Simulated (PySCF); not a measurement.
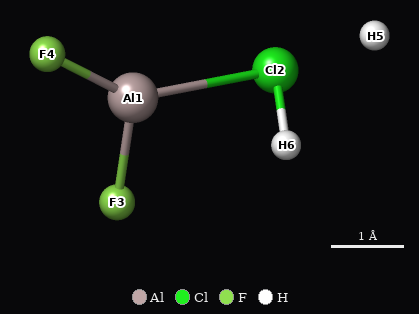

Fig. 1: The input geometry (ball-and-stick view, seen at a tilt; atoms are numbered from 1 in the order of the input). Sticks mark near contacts.

**Frequency calculation, with input and output: AlH₂ClF₂**

AlH₂ClF₂, computed with RKS PBE0-D4/def2-SVP, density fitting (PySCF 2.14.0).

The input:
```python
import json, numpy as np
from pyscf import gto, scf, dft, mp, cc
EV, BOHR = 27.211386245988, 0.529177210903
mol = gto.M(atom="""
Al -0.515200 -0.852800 -0.738600
Cl 0.091000 1.050100 0.571700
F 1.049300 -1.431800 -0.608900
F -1.596100 -1.579700 -1.773400
H 0.788900 2.859200 1.262900
H 0.182100 -0.045000 1.286300
""", basis="def2-svp", charge=0, spin=0, max_memory=7225, verbose=0)
def mean_field(mol, dm=None):
    mf = dft.RKS(mol, xc="pbe0").density_fit()
    mf.conv_tol = 1e-9; mf.grids.level = 4
    mf.kernel(dm0=dm)
    if not mf.converged: mf = mf.newton().run(mf.mo_coeff, mf.mo_occ)
    assert mf.converged
    return mf
def d4(mol):
    from pyscf.dispersion.dftd4 import DFTD4Dispersion
    real = gto.M(atom=[(mol.atom_pure_symbol(i), mol.atom_coord(i)) for i in range(6)], unit='B', charge=mol.charge, spin=None, basis='def2-svp', verbose=0)
    r = DFTD4Dispersion(real, xc="pbe0", atm=True).get_dispersion(grad=True); return r["energy"], r["gradient"]
def energy_and_gradient(mol, dm=None):
    mf = mean_field(mol, dm); e, g = d4(mol)
    return mf, (mf.e_tot + e) * EV, (mf.nuc_grad_method().kernel()[:6] + g) * EV / BOHR
out = {}
from pyscf.hessian import thermo
mf = mean_field(mol); n = mol.natm; h = mf.Hessian().kernel(); x0 = mol.atom_coords()
for i in range(n):
    for a in range(3):
        g = []
        for s in (1, -1):
            x = x0.copy(); x[i, a] += s * 0.005; g.append(d4(mol.set_geom_(x, unit='B', inplace=False))[1])
        h[i, :, a, :] += (g[0] - g[1]) / 0.01
for i in range(n): h[i, i] -= h[i].sum(0)  # translational sum rule: the analytic Hessian lacks the grid's response
w = thermo.harmonic_analysis(mol, h, imaginary_freq=False)['freq_wavenumber']; r = w[w > 0] * 1.239842e-4; T = [298.15, 498.15, 698.15, 898.15]
print("Vibrations: " + " ".join(f"{a:.2f}" for a in w) + f" cm⁻¹, zero-point energy {r.sum() / 2:.6f} eV")
A = [r.sum() / 2 + 8.617333e-5 * t * np.log(1 - np.exp(-r / 8.617333e-5 / t)).sum() for t in T]
out.update(energy=(mf.e_tot + d4(mol)[0]) * EV, converged=True, hessian=(h.transpose(0, 2, 1, 3).reshape(3 * n, -1) * EV / BOHR**2).round(5).tolist(), temperatures=T, free_energy=A)
out['s2'] = mf.spin_square()[0]; out['nelec'] = mol.nelec
print(f"Total energy {out['energy']:.6f} eV, <S^2> {out['s2']:.4f}")
json.dump(out, open("out.json", "w"), default=float)
```

Hardware: 4 threads of AMD EPYC, 31 GiB of memory available, shared host.

Launched with:
```bash
OMP_NUM_THREADS=4 python run.py
```

What the program printed:
```
Vibrations: -837.81 -322.62 40.77 130.01 202.35 281.00 399.48 465.18 740.35 776.21 927.61 2608.48 cm⁻¹, zero-point energy 0.407378 eV
Total energy -24562.132183 eV, <S^2> 0.0000
```

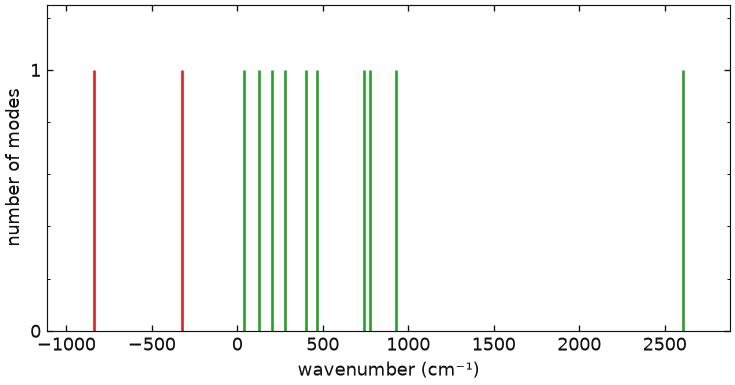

Fig. 2: Harmonic vibrational wavenumbers from the force constants; neighbouring modes closer than 16 cm⁻¹ are counted in one stick, and imaginary ones are drawn at negative wavenumbers. 12 modes from 838i to 2608 cm⁻¹, 2 imaginary beyond 8i (838i, 323i cm⁻¹): not a minimum.

Summary:

```tsv
quantity	value
outcome	converged
total energy	−24562.1322 eV
wall time	23 s (CPU time 82 s)
peak memory	1 GiB
```
